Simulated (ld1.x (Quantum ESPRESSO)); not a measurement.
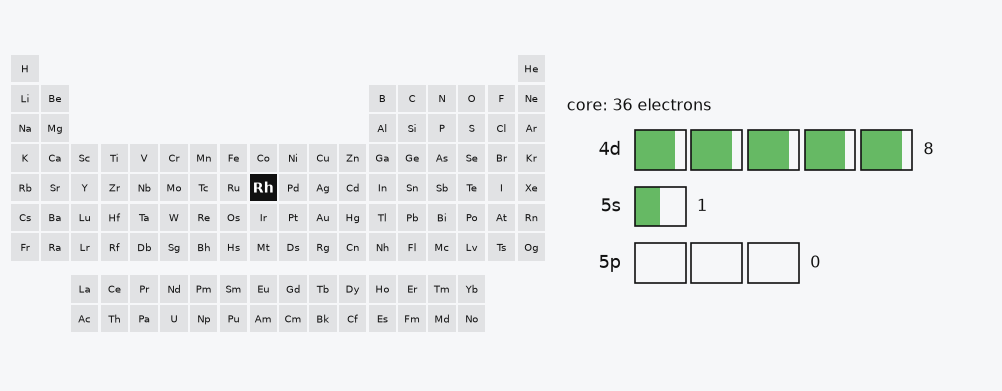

Fig. 1: Left, the place of rhodium in the periodic table; right, the valence shells of the reference configuration: a box for each of the 2l + 1 orbitals, shaded by the share of the shell that is filled, with the electron count at the right.

## Run report: Rh, pseudopotential generation (part 1 of 2)

- system: rhodium (Rh, Z = 45), core [Kr], reference valence 4d8 5s1 5p0, valence charge 9.
- method: TM potential, PBE, scalar-relativistic, made with ld1.x (Quantum ESPRESSO) 7.5

## Input
```
 &input
   title='Rh', zed=45., rel=1, dft='PBE', iswitch=3,
   config='[Kr] 4d8 4f-2 5s1 5p0',
   nld=4, rlderiv=3.30, eminld=-2.0, emaxld=5.0, deld=0.02
 /
 &inputp
   pseudotype=2, tm=.true., lloc=-1, rcloc=1.05,
   nlcc=.false.,
   file_pseudopw='Rh.UPF', file_wfcaegen='ae.wfc', file_wfcncgen='nc.wfc', file_beta='beta', file_chi='chi'
 /
4
5S  1  0   1.00   0.00  2.15  2.15  0.0
5P  2  1   0.00   0.00  3.05  3.05  0.0
4D  3  2   8.00   0.00  1.20  1.20  0.0
4F  4  3  -2.00  -0.05  2.95  2.95  0.0
 &test
   configts(1)='4d8 5s1 5p0'
 /
```

## Input of the test run
```
 &input
   title='Rh', zed=45., rel=1, dft='PBE', iswitch=2,
   config='[Kr] 4d8 4f-2 5s1 5p0'
 /
 &test
   file_pseudo='Rh.UPF', nconf=8,
   configts(1)='4d8 5s1 5p0',
   configts(2)='4d8 5s0 5p0',
   configts(3)='4d7 5s0 5p0',
   configts(4)='4d6 5s0 5p0',
   configts(5)='4d8.5 5s0.5 5p0',
   configts(6)='4d5 5s0 5p0',
   configts(7)='4d7 5s2 5p0',
   configts(8)='4d8 5s0 5p1'
 /
```

Launched with:
```bash
ld1.x < Rh.in > Rh.out
```

## Output
```
     Program LD1 v.7.5
     --------------------------- All-electron run ----------------------------

     Rh
     scalar relativistic calculation

     atomic number is 45.00
     dft =PBE   lsd =0 sic =0 latt =0  beta=0.20 tr2=1.0E-14
     Exchange-correlation= PBE
                           (   1   4   3   4   0   0   0)
     mesh =1233 r(mesh) =  98.82371 a.u. xmin = -7.00 dx = 0.01250
     1 Ry =  13.60569312 eV, c = 137.03599908

     n l     nl                  e(Ry)          e(Ha)          e(eV)
     1 0     1S 1( 2.00)     -1693.3289      -846.6645    -23038.9134
     2 0     2S 1( 2.00)      -245.4905      -122.7453     -3340.0684
     2 1     2P 1( 6.00)      -220.0045      -110.0023     -2993.3141
     3 0     3S 1( 2.00)       -43.8678       -21.9339      -596.8524
     3 1     3P 1( 6.00)       -35.4892       -17.7446      -482.8551
     4 0     4S 1( 2.00)        -6.0632        -3.0316       -82.4943
     4 1     4P 1( 6.00)        -3.7058        -1.8529       -50.4205
     3 2     3D 1(10.00)       -22.0941       -11.0470      -300.6054
     4 2     4D 1( 8.00)        -0.4366        -0.2183        -5.9401
     5 0     5S 1( 1.00)        -0.3160        -0.1580        -4.3000
     5 1     5P 1( 0.00)        -0.0625        -0.0313        -0.8508

     final scf error:  2.7E-15 reached in  34 iterations

     Etot =   -9568.237170 Ry,   -4784.118585 Ha, -130182.498656 eV

     Ekin =    9909.476171 Ry,    4954.738085 Ha,  134825.291786 eV
     Encl =  -23095.705631 Ry,  -11547.852816 Ha, -314233.083280 eV
     Eh   =    3894.991096 Ry,    1947.495548 Ha,   52994.053563 eV
     Exc  =    -276.998804 Ry,    -138.499402 Ha,   -3768.760725 eV

     normalization and overlap integrals

     s(1S/1S) =  1.000000  <r> =   0.0326  <r2> =    0.0014  r(max) =   0.0211
     s(2S/2S) =  1.000000  <r> =   0.1419  <r2> =    0.0237  r(max) =   0.1201
     s(2P/2P) =  1.000000  <r> =   0.1237  <r2> =    0.0187  r(max) =   0.0959
     s(3S/3S) =  1.000000  <r> =   0.3906  <r2> =    0.1746  r(max) =   0.3520
     s(3P/3P) =  1.000000  <r> =   0.3905  <r2> =    0.1772  r(max) =   0.3433
     s(4S/4S) =  1.000000  <r> =   0.9803  <r2> =    1.0896  r(max) =   0.8766
     s(4P/4P) =  1.000000  <r> =   1.0819  <r2> =    1.3435  r(max) =   0.9449
     s(3D/3D) =  1.000000  <r> =   0.3704  <r2> =    0.1640  r(max) =   0.2918
     s(4D/4D) =  1.000000  <r> =   1.5921  <r2> =    3.1759  r(max) =   1.1398
     s(5S/5S) =  1.000000  <r> =   3.3065  <r2> =   12.7169  r(max) =   2.6336
     s(5P/5P) =  1.000000  <r> =   5.3143  <r2> =   34.1679  r(max) =   3.9288

     ------------------------ End of All-electron run ------------------------

     --------------------- Generating NC pseudopotential ---------------------

      Generating local potential from pseudized AE potential:
      Matching radius rcloc =   1.0500

      Local pseudo, rcloc= 1.044 Estimated cut-off energy=    22.91 Ry

      Wfc   5S  rcut= 2.156  Using Troullier-Martins method

      Wfc   5P  rcut= 3.060  Using Troullier-Martins method

      Wfc   4D  rcut= 1.213  Using Troullier-Martins method

      Wfc   4F  rcut= 2.984  Using Troullier-Martins method

     ------------------- End of pseudopotential generation -------------------

     --------------------------- All-electron run ----------------------------

     Rh
     scalar relativistic calculation

     atomic number is 45.00
     dft =PBE   lsd =0 sic =0 latt =0  beta=0.20 tr2=1.0E-14
     Exchange-correlation= PBE
                           (   1   4   3   4   0   0   0)
     mesh =1233 r(mesh) =  98.82371 a.u. xmin = -7.00 dx = 0.01250
     1 Ry =  13.60569312 eV, c = 137.03599908

     n l     nl                  e(Ry)          e(Ha)          e(eV)
     1 0     1S 1( 2.00)     -1693.3289      -846.6645    -23038.9134
     2 0     2S 1( 2.00)      -245.4905      -122.7453     -3340.0684
     2 1     2P 1( 6.00)      -220.0045      -110.0023     -2993.3141
     3 0     3S 1( 2.00)       -43.8678       -21.9339      -596.8524
     3 1     3P 1( 6.00)       -35.4892       -17.7446      -482.8551
     4 0     4S 1( 2.00)        -6.0632        -3.0316       -82.4943
     4 1     4P 1( 6.00)        -3.7058        -1.8529       -50.4205
     3 2     3D 1(10.00)       -22.0941       -11.0470      -300.6054
     4 2     4D 1( 8.00)        -0.4366        -0.2183        -5.9401
     5 0     5S 1( 1.00)        -0.3160        -0.1580        -4.3000
     5 1     5P 1( 0.00)        -0.0625        -0.0313        -0.8508

     final scf error:  2.7E-15 reached in  34 iterations

     Etot =   -9568.237170 Ry,   -4784.118585 Ha, -130182.498656 eV

     Ekin =    9909.476171 Ry,    4954.738085 Ha,  134825.291786 eV
     Encl =  -23095.705631 Ry,  -11547.852816 Ha, -314233.083280 eV
     Eh   =    3894.991096 Ry,    1947.495548 Ha,   52994.053563 eV
     Exc  =    -276.998804 Ry,    -138.499402 Ha,   -3768.760725 eV

     normalization and overlap integrals

     s(1S/1S) =  1.000000  <r> =   0.0326  <r2> =    0.0014  r(max) =   0.0211
     s(2S/2S) =  1.000000  <r> =   0.1419  <r2> =    0.0237  r(max) =   0.1201
     s(2P/2P) =  1.000000  <r> =   0.1237  <r2> =    0.0187  r(max) =   0.0959
     s(3S/3S) =  1.000000  <r> =   0.3906  <r2> =    0.1746  r(max) =   0.3520
     s(3P/3P) =  1.000000  <r> =   0.3905  <r2> =    0.1772  r(max) =   0.3433
     s(4S/4S) =  1.000000  <r> =   0.9803  <r2> =    1.0896  r(max) =   0.8766
     s(4P/4P) =  1.000000  <r> =   1.0819  <r2> =    1.3435  r(max) =   0.9449
     s(3D/3D) =  1.000000  <r> =   0.3704  <r2> =    0.1640  r(max) =   0.2918
     s(4D/4D) =  1.000000  <r> =   1.5921  <r2> =    3.1759  r(max) =   1.1398
     s(5S/5S) =  1.000000  <r> =   3.3065  <r2> =   12.7169  r(max) =   2.6336
     s(5P/5P) =  1.000000  <r> =   5.3143  <r2> =   34.1679  r(max) =   3.9288

     ------------------------ End of All-electron run ------------------------

     Computing logarithmic derivative in   3.31881
     Computing logarithmic derivative in   3.31881
     Computing the partial wave expansion
     R is outside the sphere for l=    0 j= 0.00
     R is outside the sphere for l=    1 j= 0.00
     R is outside the sphere for l=    2 j= 0.00
     R is outside the sphere for l=    3 j= 0.00

     ---------------------- Testing the pseudopotential ----------------------

     Rh
     scalar relativistic calculation

     atomic number is 45.00   valence charge is  9.00
     dft =PBE   lsd =0 sic =0 latt =0  beta=0.20 tr2=1.0E-14
     mesh =1233 r(mesh) =  98.82371 xmin = -7.00 dx = 0.01250

     n l     nl             e AE (Ry)        e PS (Ry)    De AE-PS (Ry)
     3 2     4D   1( 8.00)       -0.43659       -0.43656       -0.00002
     1 0     5S   1( 1.00)       -0.31604       -0.31604        0.00000
     2 1     5P   1( 0.00)       -0.06254       -0.06254       -0.00000

     eps = 2.5E-15  iter = 13

     Etot =   -9568.237170 Ry,   -4784.118585 Ha, -130182.498656 eV
     Etotps =   -43.940146 Ry,     -21.970073 Ha,    -597.836139 eV

     Ekin =      43.409057 Ry,      21.704528 Ha,     590.610308 eV
     Encl =    -128.434363 Ry,     -64.217181 Ha,   -1747.438523 eV
     Ehrt =      42.463629 Ry,      21.231814 Ha,     577.747104 eV
     Ecxc =      -7.876360 Ry,      -3.938180 Ha,    -107.163335 eV
     Epseu=       6.497891 Ry,       3.248945 Ha,      88.408308 eV

     ---------------------- End of pseudopotential test ----------------------
```

## Output of the test run (extracts)
```
     ---------------------- Testing the pseudopotential ----------------------

     Rh
     scalar relativistic calculation

     atomic number is 45.00   valence charge is  9.00
     dft =PBE   lsd =0 sic =0 latt =0  beta=0.20 tr2=1.0E-14
     mesh =1233 r(mesh) =  98.82371 xmin = -7.00 dx = 0.01250

     n l     nl             e AE (Ry)        e PS (Ry)    De AE-PS (Ry)
     3 2     4D   1( 8.00)       -0.43659       -0.43656       -0.00002
     1 0     5S   1( 1.00)       -0.31604       -0.31604        0.00000
     2 1     5P   1( 0.00)       -0.06254       -0.06254       -0.00000

     eps = 6.6E-16  iter = 13

     Etot =   -9568.237171 Ry,   -4784.118586 Ha, -130182.498677 eV
     Etotps =   -43.940146 Ry,     -21.970073 Ha,    -597.836139 eV

     Ekin =      43.409057 Ry,      21.704528 Ha,     590.610307 eV
     Encl =    -128.434363 Ry,     -64.217181 Ha,   -1747.438523 eV
     Ehrt =      42.463629 Ry,      21.231814 Ha,     577.747104 eV
     Ecxc =      -7.876360 Ry,      -3.938180 Ha,    -107.163335 eV
     Epseu=       6.497891 Ry,       3.248945 Ha,      88.408308 eV

     ---------------------- End of pseudopotential test ----------------------

     ---------------------- Testing the pseudopotential ----------------------

     Rh
     scalar relativistic calculation

     atomic number is 45.00   valence charge is  9.00
     dft =PBE   lsd =0 sic =0 latt =0  beta=0.20 tr2=1.0E-14
     mesh =1233 r(mesh) =  98.82371 xmin = -7.00 dx = 0.01250

     n l     nl             e AE (Ry)        e PS (Ry)    De AE-PS (Ry)
     3 2     4D   1( 8.00)       -0.99835       -0.99450       -0.00385
     1 0     5S   1( 0.00)       -0.79233       -0.79055       -0.00178
     2 1     5P   1( 0.00)       -0.45522       -0.45436       -0.00086

     eps = 9.2E-16  iter = 10

     Etot =   -9567.688836 Ry,   -4783.844418 Ha, -130175.038199 eV
     Etotps =   -43.392417 Ry,     -21.696209 Ha,    -590.383911 eV
     dEtot_ae =       0.548335 Ry
     dEtot_ps =       0.547729 Ry,   Delta E=       0.000606 Ry

     Ekin =      44.191123 Ry,      22.095562 Ha,     601.250859 eV
     Encl =    -123.890295 Ry,     -61.945147 Ha,   -1685.613333 eV
     Ehrt =      37.667401 Ry,      18.833701 Ha,     512.491102 eV
     Ecxc =      -7.550902 Ry,      -3.775451 Ha,    -102.735253 eV
     Epseu=       6.190255 Ry,       3.095128 Ha,      84.222715 eV

     ---------------------- End of pseudopotential test ----------------------

     ---------------------- Testing the pseudopotential ----------------------

     Rh
     scalar relativistic calculation

     atomic number is 45.00   valence charge is  9.00
     dft =PBE   lsd =0 sic =0 latt =0  beta=0.20 tr2=1.0E-14
     mesh =1233 r(mesh) =  98.82371 xmin = -7.00 dx = 0.01250

     n l     nl             e AE (Ry)        e PS (Ry)    De AE-PS (Ry)
     3 2     4D   1( 7.00)       -1.89203       -1.89119       -0.00085
     1 0     5S   1( 0.00)       -1.44603       -1.44603        0.00000
     2 1     5P   1( 0.00)       -1.01309       -1.01309        0.00000

     eps = 6.0E-15  iter =  8

     Etot =   -9566.254826 Ry,   -4783.127413 Ha, -130155.527503 eV
     Etotps =   -41.961306 Ry,     -20.980653 Ha,    -570.912655 eV
     dEtot_ae =       1.982345 Ry
     dEtot_ps =       1.978840 Ry,   Delta E=       0.003505 Ry

     Ekin =      42.254759 Ry,      21.127379 Ha,     574.905280 eV
     Encl =    -114.251347 Ry,     -57.125673 Ha,   -1554.468763 eV
     Ehrt =      30.713890 Ry,      15.356945 Ha,     417.883765 eV
     Ecxc =      -6.763557 Ry,      -3.381779 Ha,     -92.022883 eV
     Epseu=       6.084949 Ry,       3.042474 Ha,      82.789946 eV

     ---------------------- End of pseudopotential test ----------------------

     ---------------------- Testing the pseudopotential ----------------------

     Rh
     scalar relativistic calculation

     atomic number is 45.00   valence charge is  9.00
     dft =PBE   lsd =0 sic =0 latt =0  beta=0.20 tr2=1.0E-14
     mesh =1233 r(mesh) =  98.82371 xmin = -7.00 dx = 0.01250

     n l     nl             e AE (Ry)        e PS (Ry)    De AE-PS (Ry)
     3 2     4D   1( 6.00)       -2.90402       -2.91421        0.01019  !
     1 0     5S   1( 0.00)       -2.18179       -2.18179        0.00000
     2 1     5P   1( 0.00)       -1.66334       -1.66334        0.00000

     eps = 6.6E-16  iter =  9

     Etot =   -9563.865762 Ry,   -4781.932881 Ha, -130123.022630 eV
     Etotps =   -39.568062 Ry,     -19.784031 Ha,    -538.350906 eV
     dEtot_ae =       4.371409 Ry
     dEtot_ps =       4.372084 Ry,   Delta E=      -0.000675 Ry

     Ekin =      39.287586 Ry,      19.643793 Ha,     534.534836 eV
     Encl =    -102.642754 Ry,     -51.321377 Ha,   -1396.525818 eV
     Ehrt =      23.795938 Ry,      11.897969 Ha,     323.760227 eV
     Ecxc =      -5.846695 Ry,      -2.923348 Ha,     -79.548344 eV
     Epseu=       5.837864 Ry,       2.918932 Ha,      79.428193 eV

     ---------------------- End of pseudopotential test ----------------------

     ---------------------- Testing the pseudopotential ----------------------

     Rh
     scalar relativistic calculation

     atomic number is 45.00   valence charge is  9.00
     dft =PBE   lsd =0 sic =0 latt =0  beta=0.20 tr2=1.0E-14
     mesh =1233 r(mesh) =  98.82371 xmin = -7.00 dx = 0.01250

     n l     nl             e AE (Ry)        e PS (Ry)    De AE-PS (Ry)
     3 2     4D   1( 8.50)       -0.34607       -0.34505       -0.00101
     1 0     5S   1( 0.50)       -0.28044       -0.28164        0.00121
     2 1     5P   1( 0.00)       -0.04637       -0.04697        0.00060

     eps = 3.3E-15  iter = 28

     Etot =   -9568.283528 Ry,   -4784.141764 Ha, -130183.129390 eV
     Etotps =   -43.985878 Ry,     -21.992939 Ha,    -598.458353 eV
     dEtot_ae =      -0.046357 Ry
     dEtot_ps =      -0.045732 Ry,   Delta E=      -0.000625 Ry

     Ekin =      44.359444 Ry,      22.179722 Ha,     603.540986 eV
     Encl =    -129.932691 Ry,     -64.966346 Ha,   -1767.824327 eV
     Ehrt =      43.287106 Ry,      21.643553 Ha,     588.951083 eV
     Ecxc =      -8.019745 Ry,      -4.009873 Ha,    -109.114190 eV
     Epseu=       6.320008 Ry,       3.160004 Ha,      85.988094 eV

     ---------------------- End of pseudopotential test ----------------------

     ---------------------- Testing the pseudopotential ----------------------

     Rh
     scalar relativistic calculation

     atomic number is 45.00   valence charge is  9.00
     dft =PBE   lsd =0 sic =0 latt =0  beta=0.20 tr2=1.0E-14
     mesh =1233 r(mesh) =  98.82371 xmin = -7.00 dx = 0.01250

     n l     nl             e AE (Ry)        e PS (Ry)    De AE-PS (Ry)
     3 2     4D   1( 5.00)       -4.01245       -4.04103        0.02857  !
     1 0     5S   1( 0.00)       -2.98604       -2.98604        0.00000
     2 1     5P   1( 0.00)       -2.38906       -2.38906        0.00000

     eps = 4.1E-17  iter = 10

     Etot =   -9560.415259 Ry,   -4780.207630 Ha, -130076.076148 eV
     Etotps =   -36.098320 Ry,     -18.049160 Ha,    -491.142660 eV
     dEtot_ae =       7.821912 Ry
     dEtot_ps =       7.841826 Ry,   Delta E=      -0.019914 Ry

     Ekin =      35.280024 Ry,      17.640012 Ha,     480.009187 eV
     Encl =     -89.259591 Ry,     -44.629795 Ha,   -1214.438601 eV
     Ehrt =      17.304016 Ry,       8.652008 Ha,     235.433128 eV
     Ecxc =      -4.841625 Ry,      -2.420813 Ha,     -65.873669 eV
     Epseu=       5.418856 Ry,       2.709428 Ha,      73.727295 eV

     ---------------------- End of pseudopotential test ----------------------

     ---------------------- Testing the pseudopotential ----------------------

     Rh
     scalar relativistic calculation

     atomic number is 45.00   valence charge is  9.00
     dft =PBE   lsd =0 sic =0 latt =0  beta=0.20 tr2=1.0E-14
     mesh =1233 r(mesh) =  98.82371 xmin = -7.00 dx = 0.01250

     n l     nl             e AE (Ry)        e PS (Ry)    De AE-PS (Ry)
     3 2     4D   1( 7.00)       -0.63794       -1.89119        1.25325  !
     1 0     5S   1( 2.00)       -0.39088       -0.39088        0.00000
     2 1     5P   1( 0.00)       -0.09687       -0.09687        0.00000

     eps = 8.5E-15  iter = 42

     Etot =   -9568.054978 Ry,   -4784.027489 Ha, -130180.019809 eV
     Etotps =   -42.743059 Ry,     -21.371529 Ha,    -581.548940 eV
     dEtot_ae =       0.182193 Ry
     dEtot_ps =       1.197087 Ry,   Delta E=      -1.014894 Ry

     Ekin =      41.473006 Ry,      20.736503 Ha,     564.268990 eV
     Encl =    -114.251346 Ry,     -57.125673 Ha,   -1554.468755 eV
     Ehrt =      30.713890 Ry,      15.356945 Ha,     417.883763 eV
     Ecxc =      -6.763557 Ry,      -3.381779 Ha,     -92.022883 eV
     Epseu=       6.084949 Ry,       3.042474 Ha,      82.789944 eV

     ---------------------- End of pseudopotential test ----------------------

     ---------------------- Testing the pseudopotential ----------------------

     Rh
     scalar relativistic calculation

     atomic number is 45.00   valence charge is  9.00
     dft =PBE   lsd =0 sic =0 latt =0  beta=0.20 tr2=1.0E-14
     mesh =1233 r(mesh) =  98.82371 xmin = -7.00 dx = 0.01250

     n l     nl             e AE (Ry)        e PS (Ry)    De AE-PS (Ry)
     3 2     4D   1( 8.00)       -0.56190       -0.56080       -0.00110
     1 0     5S   1( 0.00)       -0.40213       -0.40148       -0.00065
     2 1     5P   1( 1.00)       -0.12566       -0.12553       -0.00013

     eps = 4.1E-15  iter =  9

     Etot =   -9567.972325 Ry,   -4783.986162 Ha, -130178.895262 eV
     Etotps =   -43.675501 Ry,     -21.837750 Ha,    -594.235459 eV
     dEtot_ae =       0.264846 Ry
     dEtot_ps =       0.264645 Ry,   Delta E=       0.000201 Ry

     Ekin =      44.022583 Ry,      22.011292 Ha,     598.957756 eV
     Encl =    -127.552192 Ry,     -63.776096 Ha,   -1735.435975 eV
     Ehrt =      41.354888 Ry,      20.677444 Ha,     562.661910 eV
     Ecxc =      -7.758536 Ry,      -3.879268 Ha,    -105.560257 eV
     Epseu=       6.257756 Ry,       3.128878 Ha,      85.141107 eV

     ---------------------- End of pseudopotential test ----------------------
```

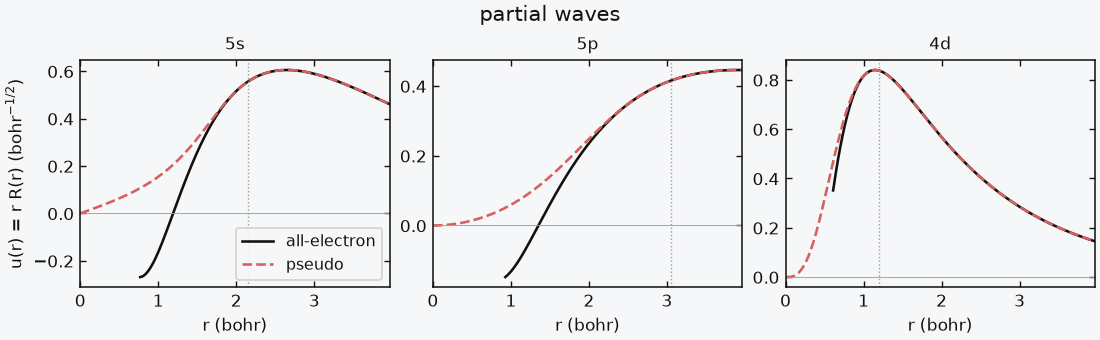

Fig. 2: Pseudo-waves (dashed) against the all-electron radial functions (solid). Dotted lines mark the matching radii. The innermost oscillations of some all-electron curves aren't drawn. Pseudo-waves: 5s has no node; 5p has no node; 4d has no node.

(Continued in part 2.) Outcome of the run: generated, with a ghost state.

Timing: the calculation behind this needed 1.4 s (wall time) on one thread (processor not recorded).
